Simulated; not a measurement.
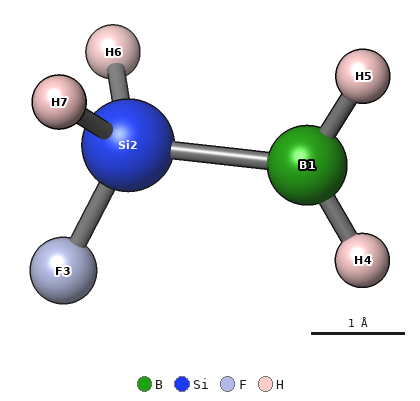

Fig. 1: The structure as given in the input (ball-and-stick view, seen at a tilt; atoms are numbered from 1 in the order of the input). Bond lengths as drawn: B–H 1.19 to 1.20 Å, B–Si 2.00 Å, F–Si 1.61 Å and H–Si 1.49 Å.

# Single-point calculation of BSiH4F

- system: BSiH4F, multiplicity 2, SMILES B[SiH2]F
- method: UKS SVWN5/def2-SVP

The geometry comes from this level: PBE0-D4/def2-TZVP.

Input
```yaml
crystal:
  periodic: [false, false, false]
  atoms:
    - {symbol: B, position_ang: [-0.945934, 0.255563, -0.690372]}
    - {symbol: Si, position_ang: [0.639184, -0.187090, 0.445913]}
    - {symbol: F, position_ang: [0.788016, -1.755477, 0.760733]}
    - {symbol: H, position_ang: [-1.717605, -0.554227, -1.108295]}
    - {symbol: H, position_ang: [-1.134765, 1.403732, -0.971403]}
    - {symbol: H, position_ang: [0.542185, 0.520404, 1.753641]}
    - {symbol: H, position_ang: [1.890119, 0.249196, -0.236117]}
basis:
  gaussian: {orbitals: def2-SVP}
magnetization: {spin_polarized: true, initial_magnetization: 1}
hamiltonian: {xc: {name: SVWN5}}
output: {forces: true}
```

Launch command:
```bash
dft run in.yaml --threads 2 --pin off --events-out ev --progress --plain --max-ram 4352MiB
```

Output
```
Error: a molecule whose nuclei and cores have a total charge of 32 cannot have a net charge of 0 together with 1 unpaired electrons
```

Outcome

| quantity | value |
| --- | --- |
| outcome | refused by the program |
| hardware | 2 threads of Intel Xeon, 15 GiB of memory available, shared host |

The input was spoiled on purpose: the charge and multiplicity don't fit the number of electrons. The program refused the input: “a molecule whose nuclei and cores have a total charge of 32 cannot have a net charge of 0 together with 1 unpaired electrons”

Timing: the run behind this (7 atoms in its input) lasted 0.05 s of wall time on 2 threads of Intel Xeon Platinum 8488C. The machine was shared, so the time is rough. The program was a development build.
